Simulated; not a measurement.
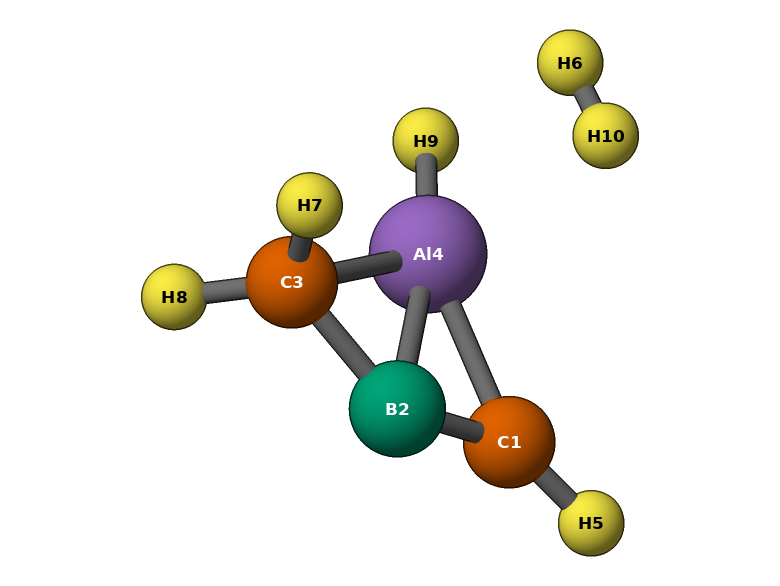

The questions are on Mulliken charges. The geometry was computed by an optimisation with PBE0-D4/def2-TZVP. No frequency run is at hand to confirm it as a minimum. Method: RKS PBE0-D4/def2-TZVP.

### Which atom carries the highest charge (most positive or least negative)?

Al4 (0.28 e).

### And the lowest?

C3 (−0.49 e).

List the Mulliken charges.

| atom | value (e) |
| --- | --- |
| C1 | −0.35 |
| B2 | 0.11 |
| C3 | −0.49 |
| Al4 | 0.28 |
| H5 | 0.14 |
| H6 | 0.05 |
| H7 | 0.14 |
| H8 | 0.14 |
| H9 | −0.09 |
| H10 | 0.05 |

Mulliken values depend strongly on the basis set and can even reverse the polarity of a bond.

Time and hardware: the PBE0-D4/def2-TZVP run behind this (10 atoms in its input) needed 88 s on 2 threads of Intel Xeon Platinum 8259CL. The host was shared with other jobs. The program was a development build.
